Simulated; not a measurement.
**What a change does: single-point calculation on C2H4AlF**

System: C2H4AlF, SMILES FC=[CH][AlH2].
Method of run A: RKS PBE-D4/def2-TZVPP.

The geometry comes from this level: PBE0-D4/def2-TZVP. Text and figures count atoms from 1; the logs count them from 0 in places.

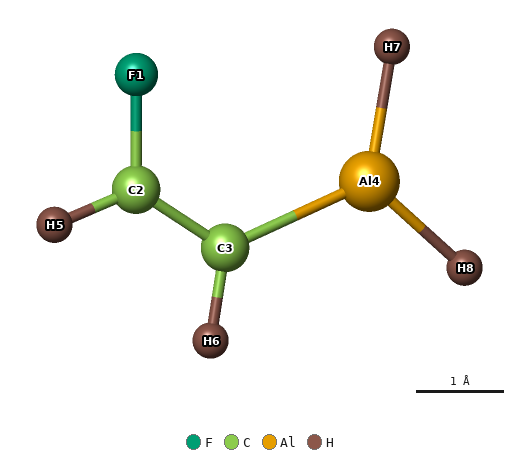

**Figure 1.** The input geometry (ball-and-stick view, seen at a tilt; atoms are numbered from 1 in the order of the input). Sticks mark near contacts. Bond lengths as drawn: Al–C 1.94 Å, Al–H 1.58 to 1.59 Å, C–C 1.32 Å, C–F 1.34 Å and C–H 1.09 Å.

## Input, run A
```yaml
crystal:
  periodic: [false, false, false]
  atoms:
    - {symbol: F, position_ang: [0.444641, 1.056293, -1.678567]}
    - {symbol: C, position_ang: [0.420911, 1.299549, -0.362447]}
    - {symbol: C, position_ang: [0.076131, 0.380683, 0.526993]}
    - {symbol: Al, position_ang: [-0.446933, -1.442973, 0.127680]}
    - {symbol: H, position_ang: [0.717688, 2.326637, -0.164018]}
    - {symbol: H, position_ang: [0.109939, 0.742738, 1.552274]}
    - {symbol: H, position_ang: [-0.502674, -1.986629, -1.356801]}
    - {symbol: H, position_ang: [-0.819703, -2.376298, 1.354896]}
basis:
  gaussian: {orbitals: def2-TZVPP}
hamiltonian: {xc: pbe, dispersion: d4}
```

Launched with:
```bash
dft run in.yaml --threads 2 --pin off --events-out ev --progress --plain --max-ram 4352MiB
```

Hardware: 2 threads of Arm Neoverse V1, 95 GiB of memory available, shared host.

## Output (run A)
```
Functional definition: PBE
  parameter kappa = 0.804
  parameter beta = 0.06672455060314922
  exchange = pbe_x(kappa = kappa, mu = beta*pi^2/3)
  correlation = pbe_c(beta = beta)
1021 factors; their error is unknown
mean field evaluation 1: about -11435.2310 eV, gradient 6.3e1 eV
mean field evaluation 2: about -11411.6082 eV, gradient 1.0e2 eV
mean field evaluation 4: about -11444.1396 eV, gradient 1.7e1 eV
mean field evaluation 8: about -11444.7716 eV, gradient 1.6e-1 eV
mean field evaluation 16: about -11444.7547 eV, gradient 1.4e-4 eV
mean field -11444.75468232 eV, -420.5869770419 hartree, gradient 3.3e-5 eV, S^2 0.000000; 0 other end points of the search recorded, 0 dependent functions left out
reference -11444.75472646 eV, -420.5869786640 hartree; 19, 19 occupied and 172, 172 virtual orbitals, 1021 factors
Total energy: -11444.88315518 eV, -420.5916983324 hartree
```

The input of run B differs as follows (lines with − go, lines with + come):
```diff
-    - {symbol: F, position_ang: [0.444641, 1.056293, -1.678567]}
-    - {symbol: C, position_ang: [0.420911, 1.299549, -0.362447]}
-    - {symbol: C, position_ang: [0.076131, 0.380683, 0.526993]}
-    - {symbol: Al, position_ang: [-0.446933, -1.442973, 0.127680]}
-    - {symbol: H, position_ang: [0.717688, 2.326637, -0.164018]}
-    - {symbol: H, position_ang: [0.109939, 0.742738, 1.552274]}
-    - {symbol: H, position_ang: [-0.502674, -1.986629, -1.356801]}
-    - {symbol: H, position_ang: [-0.819703, -2.376298, 1.354896]}
+    - {symbol: F, position_ang: [-1.000441, 0.008842, -1.808737]}
+    - {symbol: C, position_ang: [0.906424, 1.499168, 0.334300]}
+    - {symbol: C, position_ang: [0.505464, 0.356393, 0.242464]}
+    - {symbol: Al, position_ang: [-0.378050, -1.294871, -0.335298]}
+    - {symbol: H, position_ang: [1.284970, 2.489567, 0.459226]}
+    - {symbol: H, position_ang: [-0.499145, 0.705550, -1.377041]}
+    - {symbol: H, position_ang: [0.514122, -2.332756, -1.122456]}
+    - {symbol: H, position_ang: [-1.720157, -1.672117, 0.405784]}
```

Predict how the results change.

With the same method and basis, run B lies 10.3 kcal/mol higher.

## Output (run B)
```
Functional definition: PBE
  parameter kappa = 0.804
  parameter beta = 0.06672455060314922
  exchange = pbe_x(kappa = kappa, mu = beta*pi^2/3)
  correlation = pbe_c(beta = beta)
1021 factors; their error is unknown
mean field evaluation 1: about -11436.1285 eV, gradient 5.9e1 eV
mean field evaluation 2: about -11423.3913 eV, gradient 8.8e1 eV
mean field evaluation 4: about -11444.1063 eV, gradient 1.0e1 eV
mean field evaluation 8: about -11444.3195 eV, gradient 1.5e-1 eV
mean field evaluation 16: about -11444.3060 eV, gradient 3.7e-4 eV
mean field -11444.30598874 eV, -420.5704878568 hartree, gradient 7.2e-5 eV, S^2 0.000000; 0 other end points of the search recorded, 0 dependent functions left out
reference -11444.30603186 eV, -420.5704894416 hartree; 19, 19 occupied and 172, 172 virtual orbitals, 1021 factors
Total energy: -11444.43496481 eV, -420.5752276401 hartree
```

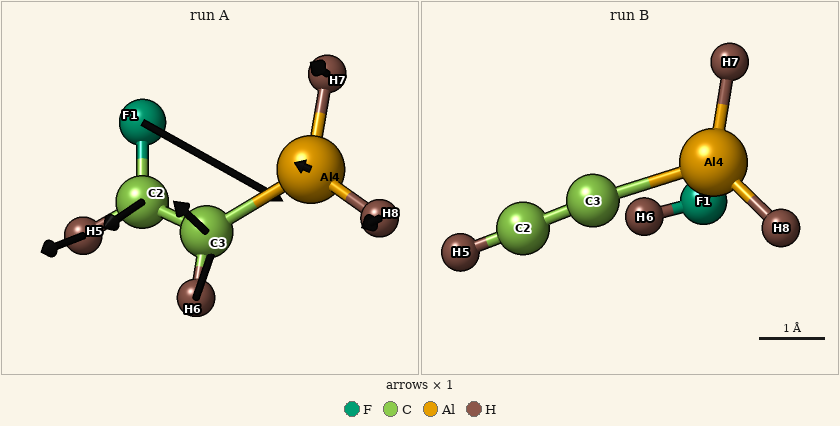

**Figure 2.** The two input geometries at one scale (ball-and-stick view, seen at a tilt). The black arrows on the first give the shifts of the atoms after the best rigid fit, at true length. The atom that moves furthest after the best rigid fit is F1 (2.52 Å). Largest moves by element: F 2.52 Å, H 2.17 Å, C 1.07 Å, Al 0.29 Å. Among the contacts that change: F1–H6 3.263 → 0.961 Å, F1–C2 1.339 → 3.233 Å, F1–Al4 3.210 → 2.064 Å, C3–H6 1.088 → 1.938 Å.

## The two runs side by side

```tsv
quantity	run A	run B
outcome	converged	converged
total energy (hartree)	−420.591698	−420.575228
basis functions	191	191
wall time (shared host)	2.1 s	2.2 s
```
